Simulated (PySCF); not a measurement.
**C3H6O4Si (SMILES COC(=O)C(=O)O[SiH3]): density, localisation and related maps**

```xyz
14

C    -3.0562   -0.4188   -0.2585
O    -1.6877   -0.4189   -0.6377
C    -0.8312    0.0027    0.2750
O    -1.1146    0.3764    1.3792
C     0.6071   -0.0505   -0.2706
O     0.8892   -0.4517   -1.3680
O     1.4770    0.3949    0.6142
Si    3.1581    0.4399    0.2251
H    -3.3858    0.5998   -0.0070
H    -3.6105   -0.7985   -1.1232
H    -3.2141   -1.0678    0.6152
H     3.3580    1.3012   -0.9685
H     3.6395   -0.9471   -0.0016
H     3.7629    1.0381    1.4406
```

Geometry: PBE0-D3(BJ)/ma-def2-SVP.

Level of theory: DFT single point, gas phase, functional M06-2X (PySCF).

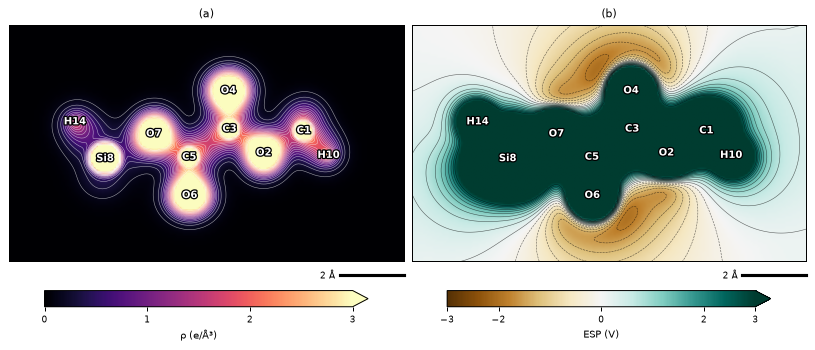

Figure 1. (a) total electron density; (b) molecular electrostatic potential on the plane of atoms O4, C3 and C5.

### What do the fields say about this system?

- The plane passes through C, O, Si and H nuclei.
- C–O (1.20 Å): ρ is about 3.4 e/Å³ halfway.
- C–C (1.54 Å): the density is about 1.7 e/Å³ at the midpoint.
- Si–O (1.73 Å): ρ is about 0.94 e/Å³ halfway.
- C–H (1.10 Å): ρ at the midpoint is about 2 e/Å³.
- C–O (1.32 Å): ρ at the midpoint is about 2.6 e/Å³.
- In this plane, outside the dense part of the molecule, the potential is most negative (−2.0 V) near O4.

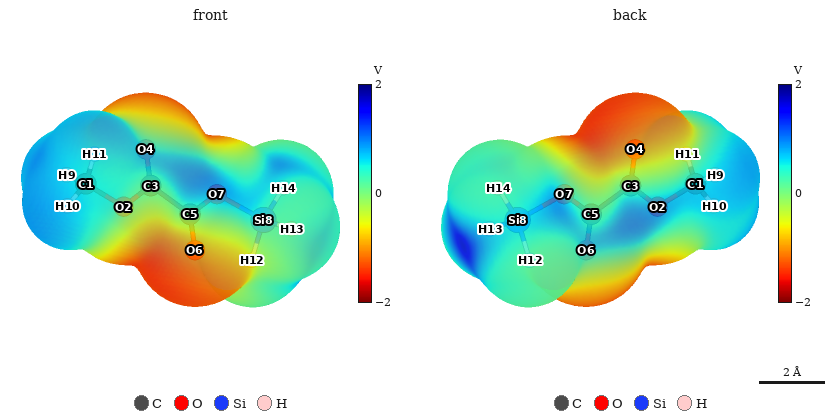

Figure 2. The molecular electrostatic potential painted on the density surface at 0.001 e/bohr³, seen from the front and from behind; the colour scale runs from red (negative) to blue (positive).

### Which sites attract a positive test charge, and which a negative one?

A positive charge is drawn to the negative regions and a negative charge to the positive ones. The most negative region (about −1.5 V) lies over O2, O4, O6 and O7, the most positive (about +1.5 V) over Si8.

### What dipole moment does the calculation give?

Its dipole moment is 0.19 D.

The PySCF run behind this (14 atoms in its input) needed 40 s of wall time on one thread of Arm Neoverse N1, with a peak memory of 0.65 GiB. The host was shared with other jobs, which can slow a run.
